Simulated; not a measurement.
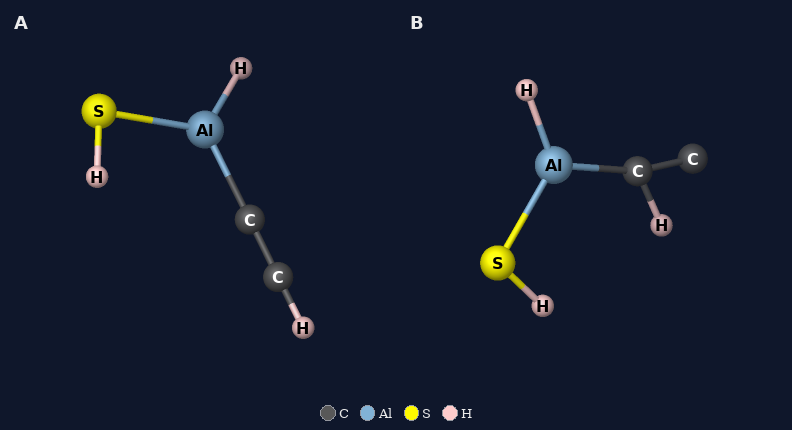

2 stationary structures of one formula. Geometries: PBE0-D4/def2-TZVP. Electronic energies: PBE-D4/def2-TZVPP, without zero-point energy. No frequency run is at hand to confirm each as a minimum. Each is one conformer, not always the lowest.

Question: Which structure is the most stable?

Answer: A is lowest (Cs); B lies 44.0 kcal/mol above it (Cs).

Give E(B) − E(A) in kcal/mol at these levels too: PBE-D4/def2-TZVPP; RHF-CCSD(T) (frozen core)/def2-TZVPP; r2SCAN-D4/def2-TZVPP; PBE0-D4/def2-TZVPP; ωB97M-V/def2-TZVPP; B3LYP-D4/def2-TZVPP; PBE0-D4/def2-TZVP.

| level | E(B) − E(A) (kcal/mol) |
| --- | --- |
| PBE-D4/def2-TZVPP | +44.0 |
| RHF-CCSD(T) (frozen core)/def2-TZVPP | +44.7 |
| r2SCAN-D4/def2-TZVPP | +44.3 |
| PBE0-D4/def2-TZVPP | +43.6 |
| ωB97M-V/def2-TZVPP | +41.5 |
| B3LYP-D4/def2-TZVPP | +44.9 |
| PBE0-D4/def2-TZVP | +43.8 |

Time and hardware: 14 timed runs behind this (inputs of 7 atoms) took 2 to 37 s of wall time each (median 4.1 s), on 2 threads of Arm Neoverse V1. The hosts were shared, and the program was a development build.
